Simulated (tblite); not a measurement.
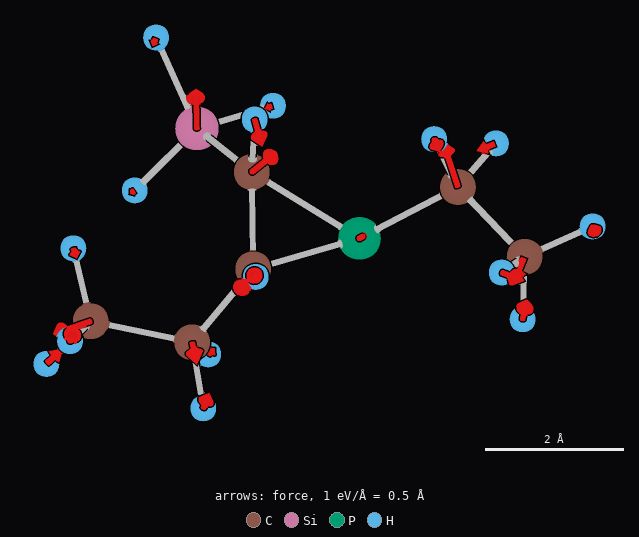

Starting geometry of C6H15PSi with the computed forces as red arrows. A ball-and-stick model, seen at a tilt.

Method: GFN2-xTB geometry optimisation, gas phase in tblite 0.8.0. 

What follows when this structure is relaxed?

Answer. It isn't relaxed: the largest force vector, on a C atom, is 2.23 eV/Å. The final displacements have little in common with the starting forces (cosine between the two patterns 0.16). The energy falls by 21.7 kcal/mol in 166 geometry steps. The largest move after the best rigid fit is that of an H atom, 1.25 Å. By element the largest moves are H 1.25 Å, C 0.48 Å, P 0.38 Å, Si 0.31 Å. Among the contacts that change: C–Si 1.821 → 1.887 Å, C–H 1.129 → 1.088 Å, C–P 1.816 → 1.849 Å, H–Si 1.489 → 1.465 Å. Bond angles that change, for instance: C–P–C 121.9° → 99.9°, C–P–C 109.7° → 100.4°, Si–C–P 112.0° → 118.0°. Groups turn about C–Si by about 50°, C–C by about 30°, C–C by about 25°. The run took 1.6 s on 1 thread of Arm Neoverse V1 (shared host).
